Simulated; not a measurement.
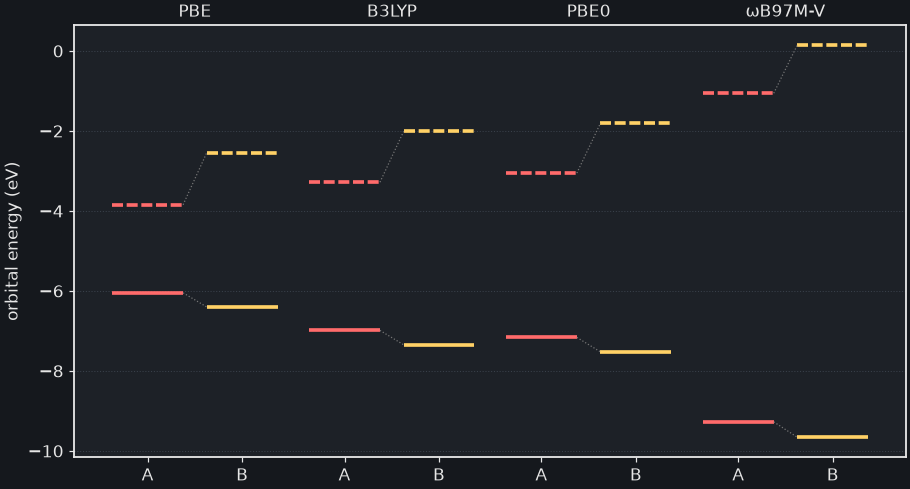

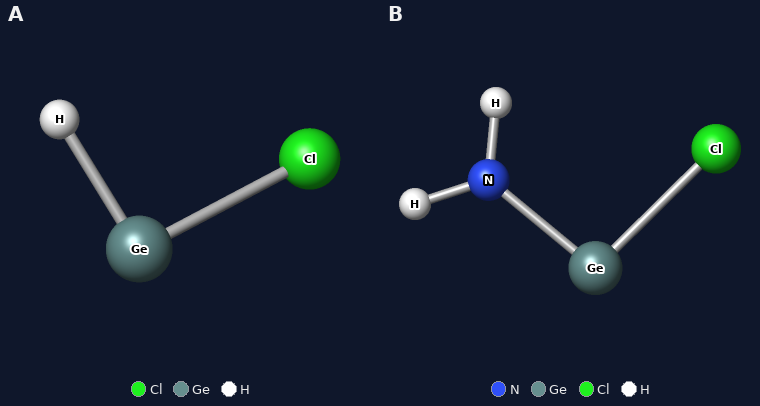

One change: A, GeHCl (SMILES [Cl][GeH]), becomes B, GeNH₂Cl (SMILES [NH2][Ge][Cl]). H on Ge is replaced by NH₂. HOMO (solid) and LUMO (dashed) computed in def2-TZVPP at PBE0-D4/def2-TZVP geometries, both minima by their frequencies, gas phase. Empty levels above zero depend strongly on the basis.

Question: What does the change do to HOMO and LUMO?

Answer: PBE: the HOMO falls by 0.35 eV, the LUMO rises by 1.30 eV, and the separation goes from 2.20 to 3.86 eV. B3LYP: the HOMO falls by 0.36 eV, the LUMO rises by 1.27 eV, and the separation goes from 3.71 to 5.33 eV. PBE0: the HOMO falls by 0.36 eV, the LUMO rises by 1.25 eV, and the separation goes from 4.11 to 5.72 eV. ωB97M-V: the HOMO falls by 0.39 eV, the LUMO rises by 1.21 eV, and the separation goes from 8.22 to 9.81 eV.

Question: Do the functionals agree on the effect?

Answer: They agree on the direction for both levels; the HOMO shift lies between −0.39 and −0.35 eV and the LUMO shift between 1.21 and 1.30 eV, while the separations themselves differ by up to 6.0 eV between functionals.
